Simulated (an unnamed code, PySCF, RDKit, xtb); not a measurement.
# Which structure has the formula C3H2Si?, part 2 of 2

Given the formula C3H2Si and nothing else, which arrangement of the atoms is the most stable in the gas at 298.15 K, and what are its properties?

xtb, the unnamed code and PySCF; isolated molecules.

### 10 c509 at CCSD(T)/def2-TZVPP

input.yaml

```yaml
crystal:
  periodic: [false, false, false]
  atoms:
    - symbol: C
      position_ang: [-0.018257, 0.923153, -0.852303]
    - symbol: C
      position_ang: [0.287375, -0.190116, -0.037977]
    - symbol: C
      position_ang: [0.610803, -1.276801, 0.445632]
    - symbol: Si
      position_ang: [0.411013, -0.029955, -2.236121]
    - symbol: H
      position_ang: [0.885176, -2.209696, 0.901309]
    - symbol: H
      position_ang: [-0.369121, 1.886184, -0.482632]
basis:
  gaussian:
    orbitals: def2-TZVPP
correlation:
  method: ccsd_t
  frozen_orbitals: {Si: 5, C: 1, H: 0}
```

Started as:

```sh
$ dft run input.yaml --threads 2 --pin off --max-ram 4350MiB --events-out events.jsonl --progress --plain --runs-dir runs
```

Log (excerpt; [...] marks lines left out):

```text
Warning: RAYON_NUM_THREADS=2 ignored (pool sized by the plan → 2); use --threads N
Functional definition: HF
  name "HF"
[...]
978 factors; integrals over basis functions are off by at most 1.0e-3 eV
[...]
mean field -10982.36720303 eV, -403.5945505956 hartree, gradient 9.2e-6 eV, S^2 0.000000; 0 other end points of the search recorded, 0 dependent functions left out; unrestricted orbitals would lower it
8 core orbitals not correlated: weight in the atoms' cores, before any rotation towards them, 1.000 or more for the frozen orbitals, at most 0.000 for the correlated occupied ones
reference -10982.36720303 eV, -403.5945505956 hartree; 9, 9 occupied and 146, 146 virtual orbitals, 978 factors
second order -15.20688300 eV of doubles, -0.00000000 eV of singles
cycle   1  -15.06022712 eV  change    1.5e-1 eV  update   1.1e-1
[...]
cycle  12  -15.69865159 eV  change   -5.5e-6 eV  update   8.0e-6
perturbative correction -0.96617540 eV, -0.0355062912 hartree
Total energy: -10999.03203003 eV, -404.2069716918 hartree
```

Run time: 36 s. Hardware: 2 threads of Intel Xeon at 2.50GHz (Skylake/Cascade Lake), shared host; peak memory 1.2 GiB.

For c796a, c509 the log finds that unrestricted Hartree-Fock orbitals lie lower, a sign to watch the closed-shell reference there.

### 11 Free energies and the winner

Energies in kcal/mol from c796a; G adds the thermal terms to the CCSD(T)/def2-TZVPP energy.

| label | SMILES | spin | PBE0-D3(BJ)/def2-SVP | HF/def2-TZVPP | MP2/def2-TZVPP | CCSD(T)/def2-TZVPP | G | share at equilibrium | T1 |
| --- | --- | --- | --- | --- | --- | --- | --- | --- | --- |
| c796a | C=C=C=[Si] | singlet | 0.0 | 0.0 | 0.0 | 0.0 | 0.0 | 100.0 % | 0.018 |
| c509 | [CH][C]1[CH][Si]1 ‡ | singlet | 9.9 | 9.4 | 5.0 | 8.2 | 8.0 | < 0.1 % | 0.019 |
| c507a | C=C=C=[Si] | triplet | 22.3 | 0.9 | 35.2 | 26.8 | 25.5 | < 0.1 % | 0.031 |

‡ marks the bonded skeleton alone, with all bonds drawn single: no Lewis structure was assigned that passes a check against the bond lengths.

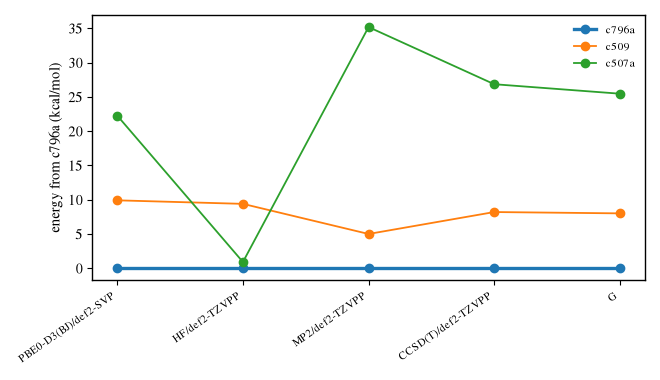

The finalists at each level, measured from c796a.

Lowest found: c796a, `C=C=C=[Si]`, a singlet. Bond lengths: C1–C2 1.318 Å, C2–C3 1.288 Å, C3–Si4 1.699 Å, C1–H5 1.094 Å, C1–H6 1.094 Å. Angles: C1–C2–C3 180.0°, C2–C3–Si4 180.0°, C2–C1–H5 120.8°, C2–C1–H6 120.8°, H5–C1–H6 118.4°.

```xyz
6

C    -0.5225    2.2835   -2.0309
C    -0.9262    2.3797   -0.7799
C    -1.3209    2.4737    0.4428
Si   -1.8414    2.5979    2.0557
H     0.1949    1.5138   -2.3303
H    -0.8966    2.9715   -2.7947
```

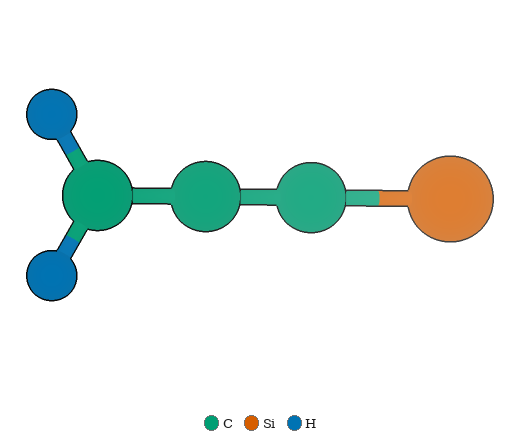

The lowest structure found, seen from a chosen angle (carbon teal, silicon orange, hydrogen blue).

### 12 Density, orbitals and dipole (PBE0/def2-TZVPD)

input.yaml

```yaml
basis:
  gaussian:
    orbitals: def2-TZVPD
crystal:
  periodic: [false, false, false]
  atoms:
    - {symbol: C, position_ang: [-0.522456, 2.283517, -2.030908]}
    - {symbol: C, position_ang: [-0.926242, 2.379666, -0.779944]}
    - {symbol: C, position_ang: [-1.320903, 2.473653, 0.442792]}
    - {symbol: Si, position_ang: [-1.841392, 2.597870, 2.055698]}
    - {symbol: H, position_ang: [0.194886, 1.513795, -2.330342]}
    - {symbol: H, position_ang: [-0.896607, 2.971535, -2.794683]}
hamiltonian:
  xc: {name: PBE0}
output:
  forces: true
  orbitals: {seedname: orbitals}
```

Started as:

```sh
$ dft run input.yaml --threads 2 --pin off --max-ram 4350MiB --events-out events.jsonl --progress --plain --runs-dir runs
```

Log (excerpt; [...] marks lines left out):

```text
Warning: RAYON_NUM_THREADS=2 ignored (pool sized by the plan → 2); use --threads N
Functional definition: PBE0
  name "PBE0"
[...]
920 factors; their error is unknown
[...]
mean field -11011.34283747 eV, -404.6593855207 hartree, gradient 1.3e-5 eV, S^2 0.000000; 0 other end points of the search recorded, 0 dependent functions left out
[...]
reference -11011.34286635 eV, -404.6593865821 hartree; 17, 17 occupied and 155, 155 virtual orbitals, 920 factors
Total energy: -11011.34286635 eV, -404.6593865821 hartree
Atom 0 at    -0.522456     2.283517    -2.030908 Å, force    -0.041752     0.009945     0.129364 eV/Å
Atom 1 at    -0.926242     2.379666    -0.779944 Å, force    -0.057296     0.013559     0.177445 eV/Å
Atom 2 at    -1.320903     2.473653     0.442792 Å, force     0.089222    -0.020992    -0.275943 eV/Å
Atom 3 at    -1.841392     2.597870     2.055698 Å, force     0.121276    -0.029041    -0.376026 eV/Å
Atom 4 at     0.194886     1.513795    -2.330342 Å, force    -0.224912     0.239213     0.100631 eV/Å
Atom 5 at    -0.896607     2.971535    -2.794683 Å, force     0.113462    -0.212685     0.244529 eV/Å
Dipole moment:     0.013863    -0.003249    -0.042846 e Å
```

Wall time 6.6 s (2 threads of Intel Xeon at 2.50GHz (Skylake/Cascade Lake), shared host).

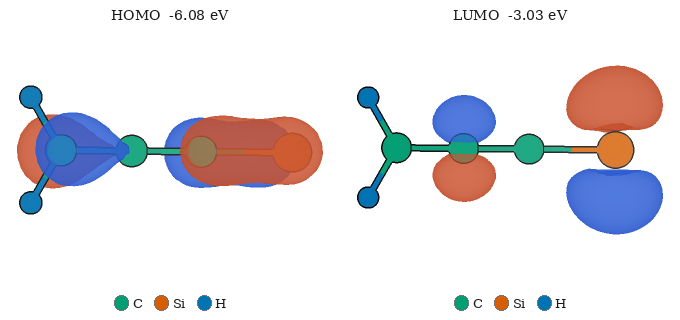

Frontier orbitals of this run, surfaces at ±0.2 Å^-3/2.

### 13 Frequencies after a tight-binding relaxation (GFN2-xTB)

start.xyz

```xyz
6
c796a
C     -0.522456     2.283517    -2.030908
C     -0.926242     2.379666    -0.779944
C     -1.320903     2.473653     0.442792
Si    -1.841392     2.597870     2.055698
H      0.194886     1.513795    -2.330342
H     -0.896607     2.971535    -2.794683
```

Started as:

```sh
$ xtb start.xyz --gfn 2 --ohess tight
```

Log (excerpt; [...] marks lines left out):

```text
* xtb version 6.7.1
[...]
          :  # basis functions                  24          :
[...]
          :  # electrons                        18          :
[...]
          :  Hamiltonian                  GFN2-xTB          :
[...]
          :  net charge                          0          :
          :  unpaired electrons                  0          :
[...]
   *** convergence criteria satisfied after 15 iterations ***
[...]
   *** GEOMETRY OPTIMIZATION CONVERGED AFTER 5 ITERATIONS ***
[...]
   *** convergence criteria satisfied after 3 iterations ***
[...]
         ::                     SUMMARY                     ::
         :::::::::::::::::::::::::::::::::::::::::::::::::::::
         :: total energy              -9.001379187921 Eh    ::
         :: gradient norm              0.000069144912 Eh/a0 ::
         :: HOMO-LUMO gap              1.475592979255 eV    ::
         ::.................................................::
         :: SCC energy                -9.201625668306 Eh    ::
         :: -> isotropic ES            0.005439904992 Eh    ::
         :: -> anisotropic ES          0.004329772023 Eh    ::
         :: -> anisotropic XC         -0.002903810437 Eh    ::
         :: -> dispersion             -0.003344553372 Eh    ::
         :: repulsion energy           0.200246480384 Eh    ::
         :: add. restraining           0.000000000000 Eh    ::
         :: total charge               0.000000000000 e     ::
         :::::::::::::::::::::::::::::::::::::::::::::::::::::
[...]
         9        2.0000           -0.2956399              -8.0448 (HOMO)
        10                         -0.2414133              -6.5692 (LUMO)
[...]
     #   Z          covCN         q      C6AA      α(0)
     1   6 C        2.834    -0.141    31.619     9.215
     2   6 C        1.964     0.002    31.023     8.995
     3   6 C        1.868    -0.205    37.146     9.844
     4  14 Si       0.888     0.303   228.578    32.854
     5   1 H        0.926     0.021     2.716     2.577
     6   1 H        0.926     0.021     2.716     2.577
[...]
          | TOTAL ENERGY               -9.001379187916 Eh   |
          | TOTAL ENTHALPY             -8.962627649496 Eh   |
          | TOTAL FREE ENERGY          -8.995651793440 Eh   |
          | GRADIENT NORM               0.000069527772 Eh/α |
[...]
```

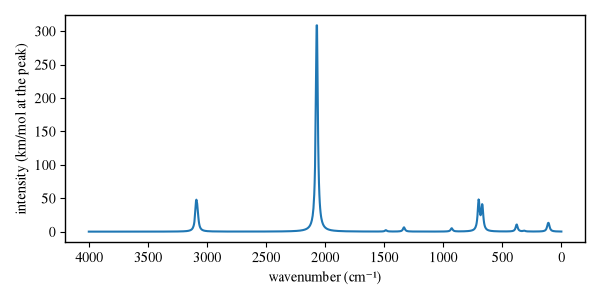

Harmonic infrared spectrum, unscaled, lines broadened by 10 cm⁻¹.

### 14 Electronic excitations (TD-CAM-B3LYP/def2-SVPD)

An in-house driver calls PySCF's response routines at TD-CAM-B3LYP/def2-SVPD; it has no typed input.

Log:

```text
coarse grid: 6128 points
cycle   1  E = -404.5196682754  dE =  4.251e-01  |g| = 3.965e-01  |ddm| = 6.667e+00
cycle   2  E = -404.4671944540  dE =  5.247e-02  |g| = 5.595e-01  |ddm| = 1.459e+00
cycle   3  E = -404.5714214767  dE = -1.042e-01  |g| = 7.839e-02  |ddm| = 7.512e-01
cycle   4  E = -404.5729843458  dE = -1.563e-03  |g| = 3.904e-02  |ddm| = 1.984e-01
cycle   5  E = -404.5735290599  dE = -5.447e-04  |g| = 8.911e-03  |ddm| = 1.123e-01
cycle   6  E = -404.5735687824  dE = -3.972e-05  |g| = 5.258e-03  |ddm| = 1.830e-02
cycle   7  E = -404.5735864585  dE = -1.768e-05  |g| = 1.805e-03  |ddm| = 1.360e-02
cycle   8  E = -404.5735902803  dE = -3.822e-06  |g| = 4.909e-04  |ddm| = 7.627e-03
final grid: 56296 points
cycle   9  E = -404.6364343798  dE = -1.045e-05  |g| = 1.353e-03  |ddm| = 1.035e-01
cycle  10  E = -404.6364342519  dE =  1.280e-07  |g| = 1.459e-03  |ddm| = 6.860e-03
cycle  11  E = -404.6364349372  dE = -6.853e-07  |g| = 2.800e-04  |ddm| = 2.135e-03
cycle  12  E = -404.6364349667  dE = -2.957e-08  |g| = 9.101e-05  |ddm| = 6.801e-04
cycle  13  E = -404.6364349695  dE = -2.723e-09  |g| = 3.213e-05  |ddm| = 1.909e-04
cycle  14  E = -404.6364349701  dE = -6.615e-10  |g| = 1.279e-05  |ddm| = 9.556e-05
converged SCF energy = -404.6364349701

Static polarisability (au): isotropic 82.069, principal 48.209 48.407 149.591

Singlet excitations
state   eV       nm        f      main configurations
  1   1.4932    830.3   0.00000   H->L 0.99
  2   3.5700    347.3   0.09089   H->L+1 0.64, H-1->L 0.34
  3   4.3196    287.0   0.04513   H-2->L 0.98
  4   4.7575    260.6   0.00000   H-1->L+1 0.95
  5   5.1768    239.5   0.00000   H-3->L 0.48, H->L+4 0.45
  6   5.5289    224.2   1.13394   H-1->L 0.62, H->L+1 0.33
  7   5.5594    223.0   0.00091   H->L+2 0.71, H-2->L+1 0.24
  8   5.6816    218.2   0.07088   H-2->L+1 0.71, H->L+2 0.25

Triplet excitations (Tamm-Dancoff, eV): 1.2443 1.9103 2.8964
```

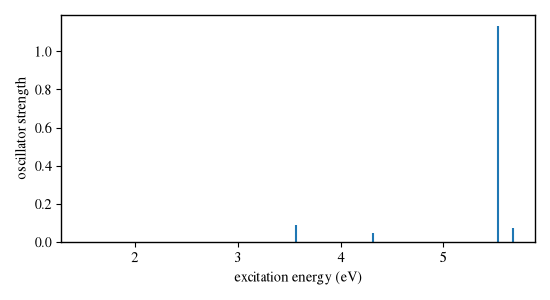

Vertical excitations as sticks.

The roots found:

| excited state | energy (eV) | strength |
| --- | --- | --- |
| 1 | 1.493 | 0.0000 |
| 2 | 3.570 | 0.0909 |
| 3 | 4.320 | 0.0451 |
| 4 | 4.758 | 0.0000 |
| 5 | 5.177 | 0.0000 |
| 6 | 5.529 | 1.1339 |
| 7 | 5.559 | 0.0009 |
| 8 | 5.682 | 0.0709 |

### 15 NMR shieldings (GIAO PBE0/pcSseg-1)

An in-house driver calls PySCF's response routines at GIAO PBE0/pcSseg-1; it has no typed input.

Log:

```text
coarse grid: 6128 points
cycle   1  E = -404.4864056857  dE =  4.503e-01  |g| = 4.746e-01  |ddm| = 2.817e+00
cycle   2  E = -404.0667267478  dE =  4.197e-01  |g| = 1.136e+00  |ddm| = 1.994e+00
cycle   3  E = -404.5466234385  dE = -4.799e-01  |g| = 2.110e-01  |ddm| = 1.372e+00
cycle   4  E = -404.5594346715  dE = -1.281e-02  |g| = 8.500e-02  |ddm| = 2.583e-01
cycle   5  E = -404.5612528104  dE = -1.818e-03  |g| = 3.309e-02  |ddm| = 1.042e-01
cycle   6  E = -404.5614964528  dE = -2.436e-04  |g| = 1.249e-02  |ddm| = 3.078e-02
cycle   7  E = -404.5615592747  dE = -6.282e-05  |g| = 2.430e-03  |ddm| = 1.538e-02
cycle   8  E = -404.5615616940  dE = -2.419e-06  |g| = 6.367e-04  |ddm| = 4.128e-03
final grid: 56296 points
cycle   9  E = -404.5860615395  dE = -6.078e-06  |g| = 4.735e-03  |ddm| = 4.400e-02
cycle  10  E = -404.5860371899  dE =  2.435e-05  |g| = 9.249e-03  |ddm| = 1.408e-02
cycle  11  E = -404.5860676351  dE = -3.045e-05  |g| = 1.375e-03  |ddm| = 1.139e-02
cycle  12  E = -404.5860683774  dE = -7.424e-07  |g| = 3.352e-04  |ddm| = 1.921e-03
cycle  13  E = -404.5860684087  dE = -3.125e-08  |g| = 5.785e-05  |ddm| = 3.697e-04
cycle  14  E = -404.5860684094  dE = -7.620e-10  |g| = 1.906e-05  |ddm| = 7.631e-05
converged SCF energy = -404.5860684094

GIAO shielding tensors (ppm)
atom      isotropic    diamagn.    paramagn.     s11        s22        s33       span
  0 C      143.940     263.542    -119.603     62.167    167.323    202.329    140.163
  1 C      -15.063     260.773    -275.836    -47.408    -32.465     34.686     82.094
  2 C       21.709     253.075    -231.367    -86.072    -45.402    196.601    282.673
  3 Si    -168.405     880.577   -1048.982   -297.303   -295.532     87.621    384.924
  4 H       27.204      34.798      -7.594     24.687     26.999     29.926      5.239
  5 H       27.204      23.344       3.860     24.687     26.999     29.926      5.239
```

Isotropic shieldings (absolute, not shifts):

| atoms | shielding (ppm) |
| --- | --- |
| C1 | 143.9 |
| C2 | -15.1 |
| C3 | 21.7 |
| Si4 | -168.4 |
| H5 | 27.20 |
| H6 | 27.20 |

### 16 The cation at the same geometry (PBE0/def2-TZVPD)

Changes to input.yaml since step 12:

```diff
@@ -1,4 +1 @@
-basis:
-  gaussian:
-    orbitals: def2-TZVPD
 crystal:
@@ -12,6 +9,10 @@
     - {symbol: H, position_ang: [-0.896607, 2.971535, -2.794683]}
+basis:
+  gaussian:
+    orbitals: def2-TZVPD
+total_charge: 1
+magnetization:
+  spin_polarized: true
+  initial_magnetization: 1
 hamiltonian:
   xc: {name: PBE0}
-output:
-  forces: true
-  orbitals: {seedname: orbitals}
```

Started as:

```sh
$ dft run input.yaml --threads 2 --pin off --max-ram 4350MiB --events-out events.jsonl --progress --plain --runs-dir runs
```

Log:

```text
Warning: RAYON_NUM_THREADS=2 ignored (pool sized by the plan → 2); use --threads N
Functional definition: PBE0
  name "PBE0"
  parameter a = 0.25
  parameter kappa = 0.804
  parameter beta = 0.06672455060314922
  exchange = (1 - a)*pbe_x(kappa = kappa, mu = beta*pi^2/3) + a*exact_x
  correlation = pbe_c(beta = beta)
920 factors; their error is unknown
mean field evaluation 1: about -10975.3026 eV, gradient 6.2e1 eV
mean field evaluation 2: about -10722.9099 eV, gradient 1.8e2 eV
mean field evaluation 4: about -11001.3456 eV, gradient 1.8e1 eV
mean field evaluation 8: about -11003.4003 eV, gradient 3.7e-1 eV
mean field evaluation 16: about -11003.4123 eV, gradient 2.6e-3 eV
mean field -11003.41234140 eV, -404.3679451656 hartree, gradient 7.3e-5 eV, S^2 0.780640; 0 other end points of the search recorded, 0 dependent functions left out
reference -11003.41236878 eV, -404.3679461719 hartree; 17, 16 occupied and 155, 156 virtual orbitals, 920 factors
Total energy: -11003.41236878 eV, -404.3679461719 hartree
```

Run time: 12 s. Hardware: 2 threads of Intel Xeon at 2.50GHz (Skylake/Cascade Lake), shared host.

Difference from the parent: 7.93 eV.

### 17 The anion at the same geometry (PBE0/def2-TZVPD)

Changes to input.yaml since step 16:

```diff
@@ -12,3 +12,3 @@
     orbitals: def2-TZVPD
-total_charge: 1
+total_charge: -1
 magnetization:
@@ -17,2 +17,4 @@
 hamiltonian:
-  xc: {name: PBE0}
+  xc: pbe0
+scf:
+  lower_state_search: off
```

Started as:

```sh
$ dft run input.yaml --threads 2 --pin off --max-ram 4350MiB --events-out events.jsonl --progress --plain --runs-dir runs
```

Log (excerpt; [...] marks lines left out):

```text
Warning: RAYON_NUM_THREADS=2 ignored (pool sized by the plan → 2); use --threads N
Functional definition: PBE0
  name "PBE0"
[...]
920 factors; their error is unknown
[...]
mean field -11012.69260499 eV, -404.7089885622 hartree, gradient 3.2e-6 eV, S^2 0.787928; 0 other end points of the search recorded, 0 dependent functions left out
reference -11012.69263600 eV, -404.7089897018 hartree; 18, 17 occupied and 154, 155 virtual orbitals, 920 factors
Total energy: -11012.69263600 eV, -404.7089897018 hartree
Checks for a lower state left out: stability, starts, cluster_reference, orbital_swaps, neighbouring_geometries, increment
```

It took 7.8 s on 2 threads of Intel Xeon at 2.50GHz (Skylake/Cascade Lake), shared host.

Parent less the species with the added electron: 1.35 eV.

### 18 The triplet at the same geometry (PBE0/def2-TZVPD)

input.yaml

```yaml
crystal:
  periodic: [false, false, false]
  atoms:
    - symbol: C
      position_ang: [-0.522456, 2.283517, -2.030908]
    - symbol: C
      position_ang: [-0.926242, 2.379666, -0.779944]
    - symbol: C
      position_ang: [-1.320903, 2.473653, 0.442792]
    - symbol: Si
      position_ang: [-1.841392, 2.597870, 2.055698]
    - symbol: H
      position_ang: [0.194886, 1.513795, -2.330342]
    - symbol: H
      position_ang: [-0.896607, 2.971535, -2.794683]
basis:
  gaussian:
    orbitals: def2-TZVPD
magnetization:
  spin_polarized: true
  initial_magnetization: 2
hamiltonian:
  xc: pbe0
```

Started as:

```sh
$ dft run input.yaml --threads 2 --pin off --max-ram 4350MiB --events-out events.jsonl --progress --plain --runs-dir runs
```

Log:

```text
Warning: RAYON_NUM_THREADS=2 ignored (pool sized by the plan → 2); use --threads N
Functional definition: PBE0
  name "PBE0"
  parameter a = 0.25
  parameter kappa = 0.804
  parameter beta = 0.06672455060314922
  exchange = (1 - a)*pbe_x(kappa = kappa, mu = beta*pi^2/3) + a*exact_x
  correlation = pbe_c(beta = beta)
920 factors; their error is unknown
mean field evaluation 1: about -10987.3281 eV, gradient 5.6e1 eV
mean field evaluation 2: about -10726.7797 eV, gradient 1.7e2 eV
mean field evaluation 4: about -11008.8033 eV, gradient 1.4e1 eV
mean field evaluation 8: about -11010.2129 eV, gradient 3.7e-1 eV
mean field evaluation 16: about -11010.2253 eV, gradient 1.1e-3 eV
mean field evaluation 32: about -11008.9176 eV, gradient 5.4e0 eV
mean field -11010.22533016 eV, -404.6183178845 hartree, gradient 2.7e-5 eV, S^2 2.036428; 4 other end points of the search recorded, 0 dependent functions left out
reference -11010.22535996 eV, -404.6183189798 hartree; 18, 16 occupied and 154, 156 virtual orbitals, 920 factors
Total energy: -11010.22535996 eV, -404.6183189798 hartree
```

It took 15 s on 2 threads of Intel Xeon at 2.50GHz (Skylake/Cascade Lake), shared host.

It lies 1.12 eV above the singlet.

### 19 Stability of the closed-shell solution (PBE0/def2-SVP)

calc.py

```python
from pyscf import gto, dft

molecule = gto.Mole()
molecule.atom = '''
C     -0.522456     2.283517    -2.030908
C     -0.926242     2.379666    -0.779944
C     -1.320903     2.473653     0.442792
Si    -1.841392     2.597870     2.055698
H      0.194886     1.513795    -2.330342
H     -0.896607     2.971535    -2.794683
'''
molecule.verbose = 3
molecule.spin = 0
molecule.basis = 'def2-svp'
molecule.max_memory = 3100
molecule.build()

myscf = dft.RKS(molecule, xc='pbe0')
myscf = myscf.density_fit(auxbasis='def2-universal-jkfit')
myscf.grids.level = 3
myscf.max_cycle = 100
myscf.kernel()
if not myscf.converged:
    myscf = myscf.newton().run(myscf.mo_coeff, myscf.mo_occ)

energy = myscf.e_tot
print(f'total energy: {energy:.8f} hartree')
mo_i, mo_e, stable_i, stable_e = myscf.stability(internal=True, external=True, return_status=True)
print('stable: internal', stable_i, 'external', stable_e)
```

Started as:

```sh
$ OMP_NUM_THREADS=2 python calc.py
```

Log:

```text
converged SCF energy = -404.434660891671
total energy: -404.43466089 hartree
<class 'pyscf.df.df_jk.DFRKS'> wavefunction is stable in the internal stability analysis
<class 'pyscf.df.df_jk.DFRKS'> wavefunction is stable in the real -> complex stability analysis
<class 'pyscf.df.df_jk.DFRKS'> wavefunction is stable in the RHF/RKS -> UHF/UKS stability analysis
stable: internal True external True
```

### 20 Results

What follows sums up all 2 parts.

| quantity | value |
| --- | --- |
| lowest structure found | C=C=C=[Si], singlet |
| next finalist | [CH][C]1[CH][Si]1 ‡, singlet, 8.0 kcal/mol higher in G |
| share at equilibrium, among the finalists | 100.0 % |
| funnel | 36 starts, 27 minima at GFN2-xTB, 11 screening runs, 3 relaxed, 3 ranked |
| harmonic wavenumbers, lowest and highest (PBE0-D3(BJ)/def2-SVP) | 125 and 3263 cm⁻¹ |
| rotational constants, same geometry | 9.47, 0.08329, 0.08256 cm⁻¹ |
| dipole moment (PBE0/def2-TZVPD) | 0.22 D |
| HOMO energy (PBE0/def2-TZVPD) | -6.08 eV |
| LUMO energy (PBE0/def2-TZVPD) | -3.03 eV |
| HOMO–LUMO gap (PBE0/def2-TZVPD) | 3.05 eV |
| lowest excitation (TD-CAM-B3LYP/def2-SVPD) | 1.49 eV (f = 0.000) |
| strongest of the states computed, same level | 5.53 eV (f = 1.134) |
| lowest triplet excitation, same level, Tamm-Dancoff | 1.24 eV |
| vertical ionisation energy | 7.93 eV |
| vertical electron affinity | 1.35 eV |
| vertical triplet less singlet | +1.12 eV |

What this shows: `C=C=C=[Si]` comes out lowest. Among the finalists first place is clear (8.0 kcal/mol); structures outside the list aren't covered. PBE0-D3(BJ)/def2-SVP, HF/def2-TZVPP and MP2/def2-TZVPP already put its bonding pattern lowest among the structures in one piece. Lowest found is not proven lowest: the search is finite, and each finalist counts with one conformer. Patterns outside the rules of the enumeration were met only by chance.

‡ marks the bonded skeleton alone, with all bonds drawn single: no Lewis structure was assigned that passes a check against the bond lengths.
